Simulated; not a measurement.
# AsPt: what a guessed cell relaxes into, part 2 of 4

The task: take a trial cell of AsPt to zero force and stress, then test the end with a random kick.

DFT PBE, scalar-relativistic, plane waves, PAW. Earlier steps stand in the parts before.

## (5) Relaxation on the finer mesh

The end of the coarse run is made exact in the group found at a tolerance of 0.06 Å and reduced to its primitive cell.

File input.yaml:

```yaml
crystal:
  lattice:
    - [3.1880238441, 0.0, 0.0]
    - [0.0, 3.1880238441, 0.0]
    - [0.0, 0.0, 3.2727861913]
  atoms:
    - { symbol: As, position: [0.5, 0.5, 0.5] }
    - { symbol: Pt, position: [0.0, 0.0, 0.0] }
basis:
  ecutwfc: 420
kpoints:
  mp_grid: { grid: [18, 18, 16] }
hamiltonian:
  xc: pbe
scf:
  occupations: { method: gaussian, width: 0.1 }
output:
  forces: true
  stress: true
  eigenvalues: true
relax:
  adjacent_minimum: "off"
  f_tol: 0.01
  max_steps: 80
  cell: { stress_tol: 0.05 }
```

Run with:

```console
dft run input.yaml --threads 1 --pin off --max-ram 2048MiB --backend cpu --events-out ev --progress --plain --runs-dir out
```

The program printed:

```text
Warning: RAYON_NUM_THREADS=1 ignored (pool sized by the plan → 1); use --threads N
Engine: dft, aarch64-unknown-linux-gnu
Pseudopotentials: kind: paw
Pseudopotential: As, paw, valence charge 15, recommended cutoff 420 eV (normal), As.paw
Pseudopotential: Pt, paw, valence charge 18, recommended cutoff 420 eV (normal), Pt.paw
Functional definition: PBE
  parameter kappa = 0.804
  parameter beta = 0.06672455060314922
  exchange = pbe_x(kappa = kappa, mu = beta*pi^2/3)
  correlation = pbe_c(beta = beta)
Crystal: 2 atoms, lattice volume = 33.263 Å³
Basis set: ecut = 420 eV, 643 PW (Γ), exchange–correlation on 48×48×48 points (8 copies of the dense FFT grid, shifted against one another)
Bands: 21, of which v1, the nominal top of the filled ones, is band 17 counted from 1 (16 counted from 0)
Symmetry: 16 space group operations
Space group: P4/mmm (ITA 123), of the structure as read, at distance tolerance 3.2e-5 Å
k-points: 495 of 5184
Non-local potential: As, projectors of the file, l = 0: 2, l = 1: 2, l = 2: 3, l = 3: 1
Non-local potential: Pt, projectors of the file, l = 0: 3, l = 1: 2, l = 2: 2, l = 3: 1
PAW form: soft (Blöchl's): semilocal exchange-correlation on the pseudo side does not see the compensation charge
PAW one-centre angular grid: As, 590 points (default); XC on 64 Gauss nodes
PAW one-centre angular grid: Pt, 590 points (default); XC on 64 Gauss nodes
Initial density: superposition of atomic densities (neutral atoms: chi_scale 0, normalization atom), corrected by the library's trained network
Initial wavefunctions: pseudopotential atomic-orbital guess
Functional: x = pbe(κ = 0.804, μ = 0.2195149727645171), c = pbe(β = 0.06672455060314922)
SCF iter   1: F=—  HF=-17379.164607 eV  |F-HF|=—  |Δ(HF+E_count)|=         —  Δρ=3.60e-3  dr2=7.22e-3  ethr=1.77e-3  ⟨swp⟩=4.9  Hψ=43141  notcnv=0
preconditioner: auto → none  [metal: Δε(μ)=0.011 eV  Ē_g=9.816 eV  σ=0.100 eV  W_gap=0.06  n_scr=6 (ndim 8)  ℏωp=24.9 eV  f_vac=0.000  D(μ)=1.03/eV (n_scr^D=6)  sad-step TF]
SCF iter   2: F=—  HF=-17379.165364 eV  |F-HF|=—  |Δ(HF+E_count)|=   7.57e-4  Δρ=2.67e-3  dr2=4.47e-3  ethr=2.19e-5  ⟨swp⟩=1.7  Hψ=15360  notcnv=0
SCF iter   3: F=—  HF=-17379.164654 eV  |F-HF|=—  |Δ(HF+E_count)|=   7.10e-4  Δρ=5.71e-4  dr2=2.14e-4  ethr=1.36e-5  ⟨swp⟩=1.3  Hψ=10424  notcnv=0  defer=1
SCF iter   4: F=—  HF=-17379.164623 eV  |F-HF|=—  |Δ(HF+E_count)|=   3.13e-5  Δρ=1.06e-4  dr2=3.16e-6  ethr=6.48e-7  ⟨swp⟩=2.1  Hψ=13562  notcnv=0  defer=1
SCF iter   5: F=—  HF=-17379.164613 eV  |F-HF|=—  |Δ(HF+E_count)|=   9.70e-6  Δρ=2.43e-5  dr2=1.09e-7  ethr=9.56e-9  ⟨swp⟩=2.0  Hψ=16183  notcnv=0  defer=1
SCF iter   6: F=-17379.164613 eV  HF=-17379.164613 eV  |F-HF|=3.67e-10  |Δ(HF+E_count)|=   3.65e-9  Δρ=7.39e-6  dr2=8.97e-9  ethr=3.03e-10  ⟨swp⟩=5.2  Hψ=36733  notcnv=0
SCF 1 converged in 6 iterations: F = -17379.164613 eV  dr2 = 8.97e-9
relax step   1: F+E_penalty+E_count = -17379.16461348 eV  Δ(F+E_penalty+E_count) = +0.000e0 eV  max|allowed force component| = 2.169e-30 eV/Å  Δτ_max = 0.0000 Å  P = +0.874 GPa  Ω = 33.263 Å³  (6 SCF iters, dr2 threshold 1.00e-7 eV, accepted)
Crystal: 2 atoms, lattice volume = 33.712 Å³
Basis set: ecut = 420 eV, 659 PW (Γ), exchange–correlation on 48×48×48 points (8 copies of the dense FFT grid, shifted against one another)
Initial density: handed on by an earlier stage of this run
Initial wavefunctions: those handed on with the density
iter 1 solved again at ethr=2.74e-6 eV; its pass at ethr=3.10e-3 eV (dr2=9.03e-4 eV) is discarded
SCF iter   1: F=—  HF=-17379.164255 eV  |F-HF|=—  |Δ(HF+E_count)|=         —  Δρ=1.34e-3  dr2=1.09e-3  ethr=2.74e-6  ⟨swp⟩=1.8  Hψ=54304  notcnv=0
preconditioner: auto → none  [metal: Δε(μ)=0.009 eV  Ē_g=9.732 eV  σ=0.100 eV  W_gap=0.05  n_scr=6 (ndim 8)  ℏωp=24.8 eV  f_vac=0.000  D(μ)=0.99/eV (n_scr^D=6)]
SCF iter   2: F=—  HF=-17379.164069 eV  |F-HF|=—  |Δ(HF+E_count)|=   1.86e-4  Δρ=5.09e-4  dr2=1.43e-4  ethr=2.74e-6  ⟨swp⟩=1.1  Hψ=10479  notcnv=0
SCF iter   3: F=—  HF=-17379.164030 eV  |F-HF|=—  |Δ(HF+E_count)|=   3.94e-5  Δρ=9.91e-5  dr2=5.61e-6  ethr=4.35e-7  ⟨swp⟩=1.2  Hψ=10520  notcnv=0
iter 4 did not close the SCF: its close was put off for the readings that it lacked (scf_convergence_deferred on its scf_iter line)
SCF iter   4: F=-17379.164029 eV  HF=-17379.164029 eV  |F-HF|=3.77e-9  |Δ(HF+E_count)|=   1.06e-6  Δρ=2.01e-5  dr2=4.80e-8  ethr=1.70e-8  ⟨swp⟩=2.1  Hψ=16158  notcnv=0
iter 5 did not close the SCF: its close was put off for the readings that it lacked (scf_convergence_deferred on its scf_iter line)
SCF iter   5: F=-17379.164029 eV  HF=-17379.164029 eV  |F-HF|=9.67e-9  |Δ(HF+E_count)|=   1.67e-8  Δρ=8.44e-6  dr2=5.50e-9  ethr=1.46e-10  ⟨swp⟩=2.0  Hψ=16189  notcnv=0
SCF iter   6: F=-17379.164029 eV  HF=-17379.164029 eV  |F-HF|=1.42e-10  |Δ(HF+E_count)|=   1.04e-8  Δρ=6.18e-7  dr2=4.32e-11  ethr=1.67e-11  ⟨swp⟩=2.0  Hψ=30902  notcnv=0
SCF 2 converged in 6 iterations: F = -17379.164029 eV  dr2 = 4.32e-11
relax step   2: F+E_penalty+E_count = -17379.16402879 eV  Δ(F+E_penalty+E_count) = +5.847e-4 eV  max|allowed force component| = 1.948e-30 eV/Å  Δτ_max = 0.0000 Å  P = -1.186 GPa  Ω = 33.712 Å³  energy of the carried Pulay correction = -1.289e-4 eV  (6 SCF iters, dr2 threshold 2.00e-7 eV, rejected (line search))
Crystal: 2 atoms, lattice volume = 33.449 Å³
iter 1 solved again at ethr=9.76e-7 eV; its pass at ethr=3.10e-3 eV (dr2=3.22e-4 eV) is discarded
SCF iter   1: F=—  HF=-17379.165168 eV  |F-HF|=—  |Δ(HF+E_count)|=         —  Δρ=7.71e-4  dr2=3.59e-4  ethr=9.76e-7  ⟨swp⟩=2.1  Hψ=53446  notcnv=0
preconditioner: auto → none  [metal: Δε(μ)=0.023 eV  Ē_g=9.785 eV  σ=0.100 eV  W_gap=0.13  n_scr=6 (ndim 8)  ℏωp=24.9 eV  f_vac=0.000  D(μ)=1.01/eV (n_scr^D=6)]
SCF iter   2: F=—  HF=-17379.165109 eV  |F-HF|=—  |Δ(HF+E_count)|=   5.83e-5  Δρ=2.94e-4  dr2=4.69e-5  ethr=9.76e-7  ⟨swp⟩=1.1  Hψ=10423  notcnv=0
SCF iter   3: F=—  HF=-17379.165087 eV  |F-HF|=—  |Δ(HF+E_count)|=   2.20e-5  Δρ=6.06e-5  dr2=2.10e-6  ethr=1.42e-7  ⟨swp⟩=1.1  Hψ=10453  notcnv=0
SCF iter   4: F=—  HF=-17379.165087 eV  |F-HF|=—  |Δ(HF+E_count)|=   6.84e-7  Δρ=1.15e-5  dr2=1.64e-8  ethr=6.35e-9  ⟨swp⟩=2.1  Hψ=16067  notcnv=0
SCF iter   5: F=—  HF=-17379.165087 eV  |F-HF|=—  |Δ(HF+E_count)|=   7.25e-9  Δρ=4.67e-6  dr2=1.65e-9  ethr=4.96e-11  ⟨swp⟩=2.0  Hψ=16327  notcnv=0
SCF iter   6: F=—  HF=-17379.165087 eV  |F-HF|=—  |Δ(HF+E_count)|=   3.07e-9  Δρ=3.52e-7  dr2=1.37e-11  ethr=1.00e-12  ⟨swp⟩=4.2  Hψ=50665  notcnv=0
SCF iter   7: F=-17379.165087 eV  HF=-17379.165087 eV  |F-HF|=0.00e0  |Δ(HF+E_count)|=  1.09e-11  Δρ=4.98e-8  dr2=5.46e-13  ethr=1.00e-12  ⟨swp⟩=5.0  Hψ=41662  notcnv=0
SCF 3 converged in 7 iterations: F = -17379.165087 eV  dr2 = 5.46e-13
relax step   3: F+E_penalty+E_count = -17379.16508659 eV  Δ(F+E_penalty+E_count) = -4.731e-4 eV  max|allowed force component| = 2.095e-31 eV/Å  Δτ_max = 0.0000 Å  P = +0.002 GPa  Ω = 33.449 Å³  energy of the carried Pulay correction = -5.350e-5 eV  (7 SCF iters, accepted)
[... 13 lines left out ...]
relax step   4: F+E_penalty+E_count = -17379.16510320 eV  Δ(F+E_penalty+E_count) = -1.661e-5 eV  max|allowed force component| = 1.874e-30 eV/Å  Δτ_max = 0.0000 Å  P = -0.017 GPa  Ω = 33.453 Å³  energy of the carried Pulay correction = -5.472e-5 eV  (6 SCF iters, dr2 threshold 8.97e-9 eV, accepted)
[... 12 lines left out ...]
relax step   5: F+E_penalty+E_count = -17379.16521159 eV  Δ(F+E_penalty+E_count) = -1.084e-4 eV  max|allowed force component| = 1.972e-31 eV/Å  Δτ_max = 0.0000 Å  P = -0.122 GPa  Ω = 33.475 Å³  energy of the carried Pulay correction = -5.919e-5 eV  (6 SCF iters, dr2 threshold 1.50e-8 eV, accepted)
[... 12 lines left out ...]
relax step   6: F+E_penalty+E_count = -17379.16526527 eV  Δ(F+E_penalty+E_count) = -5.368e-5 eV  max|allowed force component| = 2.465e-31 eV/Å  Δτ_max = 0.0000 Å  P = +0.003 GPa  Ω = 33.449 Å³  energy of the carried Pulay correction = -5.192e-5 eV  (6 SCF iters, dr2 threshold 5.41e-8 eV, accepted)
[... 11 lines left out ...]
relax step   7: F+E_penalty+E_count = -17379.16527695 eV  Δ(F+E_penalty+E_count) = -1.168e-5 eV  max|allowed force component| = 1.578e-30 eV/Å  Δτ_max = 0.0000 Å  P = +0.002 GPa  Ω = 33.450 Å³  energy of the carried Pulay correction = -5.249e-5 eV  (6 SCF iters, accepted)
Initial wavefunctions: pseudopotential atomic-orbital guess (no wavefunctions were taken with the density)
iter 1 solved again at ethr=2.73e-9 eV; its pass at ethr=3.10e-3 eV (dr2=9.03e-7 eV) is discarded
SCF iter   1: F=—  HF=-17379.165334 eV  |F-HF|=—  |Δ(HF+E_count)|=         —  Δρ=5.39e-5  dr2=6.88e-8  ethr=2.73e-9  ⟨swp⟩=4.0  Hψ=76390  notcnv=0
preconditioner: auto → none  [metal: Δε(μ)=0.011 eV  Ē_g=9.784 eV  σ=0.100 eV  W_gap=0.06  n_scr=6 (ndim 8)  ℏωp=24.9 eV  f_vac=0.000  D(μ)=0.99/eV (n_scr^D=6)]
SCF iter   2: F=—  HF=-17379.165324 eV  |F-HF|=—  |Δ(HF+E_count)|=   9.38e-6  Δρ=2.57e-5  dr2=1.23e-8  ethr=2.09e-10  ⟨swp⟩=2.8  Hψ=18753  notcnv=0
SCF iter   3: F=—  HF=-17379.165325 eV  |F-HF|=—  |Δ(HF+E_count)|=   4.81e-7  Δρ=4.08e-6  dr2=3.36e-10  ethr=3.74e-11  ⟨swp⟩=2.0  Hψ=18254  notcnv=0
SCF iter   4: F=—  HF=-17379.165325 eV  |F-HF|=—  |Δ(HF+E_count)|=   1.33e-8  Δρ=5.28e-7  dr2=1.09e-11  ethr=1.02e-12  ⟨swp⟩=2.0  Hψ=16436  notcnv=0
iter 5 did not close the SCF: its close was put off for the readings that it lacked (scf_convergence_deferred on its scf_iter line)
SCF iter   5: F=-17379.165325 eV  HF=-17379.165325 eV  |F-HF|=3.64e-12  |Δ(HF+E_count)|=  1.67e-10  Δρ=7.58e-8  dr2=5.05e-13  ethr=1.00e-12  ⟨swp⟩=1.0  Hψ=10395  notcnv=0
iter 6 did not close the SCF: its close was put off for the readings that it lacked (scf_convergence_deferred on its scf_iter line)
SCF iter   6: F=-17379.165325 eV  HF=-17379.165325 eV  |F-HF|=0.00e0  |Δ(HF+E_count)|=  7.28e-12  Δρ=1.21e-8  dr2=2.24e-14  ethr=1.00e-12  ⟨swp⟩=1.0  Hψ=10395  notcnv=0
iter 7 did not close the SCF: its close was put off for the readings that it lacked (scf_convergence_deferred on its scf_iter line)
SCF iter   7: F=-17379.165325 eV  HF=-17379.165325 eV  |F-HF|=3.64e-12  |Δ(HF+E_count)|=  3.64e-12  Δρ=2.23e-9  dr2=3.16e-16  ethr=1.00e-12  ⟨swp⟩=1.0  Hψ=10395  notcnv=0
iter 8 did not close the SCF: its close was put off for the readings that it lacked (scf_convergence_deferred on its scf_iter line)
SCF iter   8: F=-17379.165325 eV  HF=-17379.165325 eV  |F-HF|=3.64e-12  |Δ(HF+E_count)|=  3.64e-12  Δρ=3.86e-10  dr2=1.25e-17  ethr=1.00e-12  ⟨swp⟩=1.0  Hψ=10395  notcnv=0
SCF iter   9: F=-17379.165325 eV  HF=-17379.165325 eV  |F-HF|=7.28e-12  |Δ(HF+E_count)|=  3.64e-12  Δρ=7.64e-11  dr2=1.40e-18  ethr=1.00e-12  ⟨swp⟩=1.3  Hψ=22984  notcnv=0
SCF 8 converged in 9 iterations: F = -17379.165325 eV  dr2 = 1.40e-18
relax step   8: F+E_penalty+E_count = -17379.16532483 eV  Δ(F+E_penalty+E_count) = -4.787e-5 eV  max|allowed force component| = 4.930e-32 eV/Å  Δτ_max = 0.0000 Å  P = +0.001 GPa  Ω = 33.450 Å³  stress off target by 1.94e-3 GPa  SCF on the basis re-selected at this cell (its energy is not comparable with the rows above)  (9 SCF iters)
basis re-selected at this cell: Δ(F+E_penalty+E_count) = -4.787e-5 eV, ΔP = -0.001 GPa vs the last step (what re-selecting the basis moved, of the pressure what is left beyond the Pulay correction that the steps carried, after the strain that the cell walked since its last selection, with what the two solves' SCF thresholds leave and, on support functions, any second-order correction that the steps lacked; it is no measure of the basis error at this ecutwfc). This SCF's stress stands 1.94e-3 GPa from its target on what of the cell is left free (relax.cell.stress_tol is 5.00e-2 GPa) and its largest allowed force component is 4.93e-32 eV/Å (relax.f_tol is 1.00e-2 eV/Å): within both
SCF converged after 9 iterations
Free energy (F): -17379.165325 eV
Harris-Foulkes:  -17379.165325 eV  (|F-HF|=7.28e-12)
Internal energy: -17379.160364 eV  (E = F + TS)
E sigma→0 (E₀):  -17379.162844 eV
Entropy (-TS):   -0.004961 eV (-2.481 meV/atom)
Fermi energy:    17.806182 eV
--- Per-component energies (eV) ---
  E_band       = -354.115818
  E_kinetic    = 741.088443
  E_local      = -2957.012158  (includes V_loc(G=0)·N_el)
  E_nonlocal   = -469.392638
  E_hartree    = 1384.887998
  E_xc         = -341.244448
  E_vxc        = -382.338669  (∫ρ·V_xc dr)
  E_paw        = -11289.110464  (= ΣΔE_a)
  E_vpaw       = -56.236987  (= ΣTr[D̂ρ^β])
  E_aug_tail   = 0.000195  (compensation charges beyond the density's cutoff)
  E_ewald      = -4448.377292
  E_smearing   = -0.004961  (= −TS)
  E_closure    = -0.000000  (closes the sum)
  Σ components = -17379.165325   (vs F -17379.165325, Δ=0.00e0)
--- Forces (eV/Å), atoms counted from 1 ---
  atom   1  As     0.00000000     0.00000000     0.00000000
  atom   2  Pt     0.00000000     0.00000000     0.00000000
  max |Σ_I F_I| component: 9.86e-32 eV/Å
--- Stress (GPa, compression-positive) ---
       -0.000104       0.000000       0.000000
        0.000000      -0.000104       0.000000
        0.000000       0.000000       0.001940
  P = ⅓ Tr σ = 0.0006 GPa (0.006 kbar)
--- Band table (eV; the first three rows and the last of 495) ---
  k-point 0: bands = ["-80.3904", "-34.6323", "-34.6319", "-34.6319", "-18.5265", "-18.5262", "-18.5106", "-18.5106", "-18.5106", "3.6646", "13.2835", "13.2867", "15.6751", "15.6751", "15.6854", "17.8413", "17.8933", "17.8933", "19.7578", "26.8455", "26.8456"]
  k-point 1: bands = ["-80.3903", "-34.6340", "-34.6318", "-34.6318", "-18.5265", "-18.5256", "-18.5107", "-18.5107", "-18.5106", "3.7186", "13.2675", "13.2990", "15.5390", "15.5390", "15.6900", "17.3107", "18.0806", "18.0806", "20.2848", "26.7427", "27.0401"]
  k-point 2: bands = ["-80.3902", "-34.6388", "-34.6314", "-34.6314", "-18.5264", "-18.5239", "-18.5111", "-18.5111", "-18.5105", "3.8791", "13.1479", "13.3435", "15.2280", "15.2280", "15.7034", "16.4900", "18.5452", "18.5452", "21.1411", "26.4597", "27.6166"]
  k-point 494: bands = ["-80.3872", "-34.6693", "-34.6693", "-34.6682", "-18.5182", "-18.5181", "-18.5181", "-18.5017", "-18.5016", "8.8454", "11.2575", "11.2575", "11.2602", "16.7363", "16.7481", "20.0107", "20.0123", "20.0123", "20.5880", "20.5880", "20.6111"]
--- Relaxed structure (7 steps of the walk, 6 accepted, 1 SCFs on fresh bases) ---
  F+E_penalty+E_count = -17379.16532483 eV   max|allowed force component| = 4.930e-32 eV/Å   (the final SCF, on the basis selected at the relaxed cell)
  cell:  # Å, volume = 33.4497 Å³
    - [3.219446676899301, -8.710531829149785e-34, 0.0]
    - [-8.710531829149785e-34, 3.219446676899301, 0.0]
    - [0.0, 0.0, 3.227227669540577]
  atoms:
    - { symbol: As, position: [0.49999999999999994, 0.49999999999999994, 0.49999999999999994] }
    - { symbol: Pt, position: [-5.6525074087684316e-36, -2.249203861284242e-37, 0.0] }
```

Wall time 2.3 min (1 thread of Arm Neoverse V2, shared host); peak memory 0.56 GiB.

Step by step:

```
step  energy from step 1 (eV/cell)  largest force component (eV/Å)  pressure (GPa)  volume (Å³)
   1                        0.0000                          0.0000            0.87        33.26
   2                        0.0006                          0.0000           -1.19        33.71
   3                       -0.0005                          0.0000            0.00        33.45
   4                       -0.0005                          0.0000           -0.02        33.45
   5                       -0.0006                          0.0000           -0.12        33.47
   6                       -0.0007                          0.0000            0.00        33.45
   7                       -0.0007                          0.0000            0.00        33.45
   8                       -0.0007                          0.0000            0.00        33.45
```

Step 1 is the start. Step 8 repeats the geometry before it on a plane-wave basis chosen anew for that cell, so its energy need not be comparable with the rows above. Step 2 was tried and not accepted.

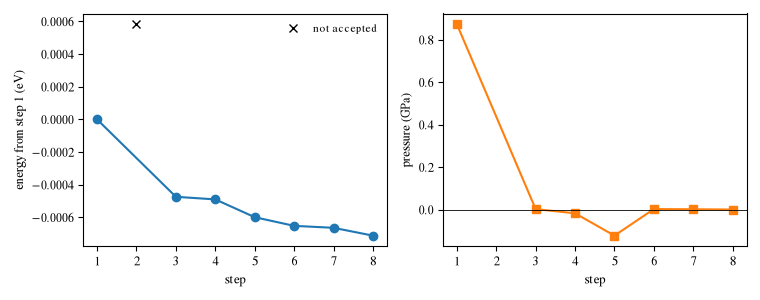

Energy and pressure along the relaxation.

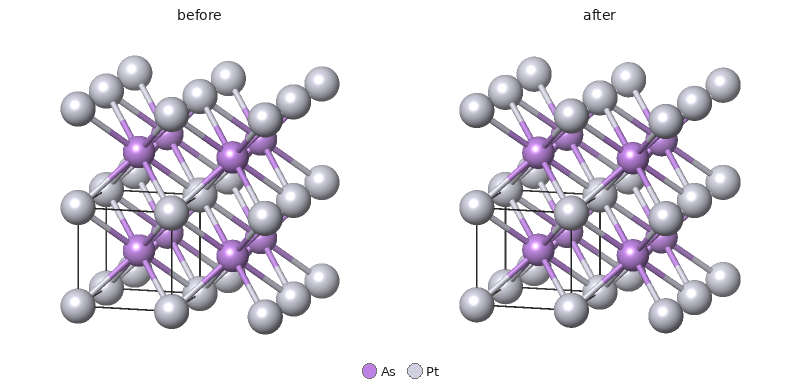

Before and after, at one scale. The change is too small to see at this scale.

|  | before | after | change |
| --- | --- | --- | --- |
| a (Å) | 3.188 | 3.219 | +1.0 % |
| b (Å) | 3.188 | 3.219 | +1.0 % |
| c (Å) | 3.273 | 3.227 | -1.4 % |
| volume (Å³/atom) | 16.63 | 16.72 | +0.6 % |
| shortest distance (Å) | 2.786 | 2.790 | +0.2 % |
| space group (0.01 Å) | P4/mmm | Pm-3m | changed |

Forces and stress were held to the start's 16 operations: a distortion of lower symmetry was not tested.

## (6) Reference for the kick test

File input.yaml:

```yaml
crystal:
  lattice:
    - [3.2194466769, 0.0, 0.0]
    - [0.0, 3.2194466769, 0.0]
    - [0.0, 0.0, 6.4544553391]
  atoms:
    - { symbol: As, position: [0.5, 0.5, 0.25] }
    - { symbol: As, position: [0.5, 0.5, 0.75] }
    - { symbol: Pt, position: [0.0, 0.0, 0.0] }
    - { symbol: Pt, position: [0.0, 0.0, 0.5] }
basis:
  ecutwfc: 420
kpoints:
  mp_grid: { grid: [6, 6, 4] }
hamiltonian:
  xc: pbe
scf:
  occupations: { method: gaussian, width: 0.2 }
  lower_state_search: "off"
output:
  forces: true
  stress: true
  eigenvalues: true
```

Run with:

```console
dft run input.yaml --threads 1 --pin off --max-ram 2048MiB --backend cpu --events-out ev --progress --plain --runs-dir out
```

The program printed (excerpt; [...] marks lines left out):

```text
[...]
SCF converged after 6 iterations
Free energy (F): -34758.368044 eV
[...]
E sigma→0 (E₀):  -34758.351623 eV
Entropy (-TS):   -0.032842 eV (-8.210 meV/atom)
Fermi energy:    17.835025 eV
[...]
--- Forces (eV/Å), atoms counted from 1 ---
  atom   1  As     0.00000000     0.00000000     0.00000000
  atom   2  As     0.00000000     0.00000000     0.00000000
  atom   3  Pt    -0.00000000    -0.00000000     0.00000000
  atom   4  Pt    -0.00000000     0.00000000     0.00000000
[...]
--- Stress (GPa, compression-positive) ---
       -0.562963       0.000000       0.000000
       -0.000000      -0.562963       0.000000
        0.000000       0.000000       0.398777
  P = ⅓ Tr σ = -0.2424 GPa (-2.424 kbar)
--- Band table (eV; the first three rows and the last of 30) ---
[...]
```

Run time: 3.7 s. Hardware: 1 thread of Arm Neoverse V2, shared host; peak memory 0.35 GiB.

The cell holds 4 atoms, 2 times the relaxed one.

(Part 2 of 4 ends here.)
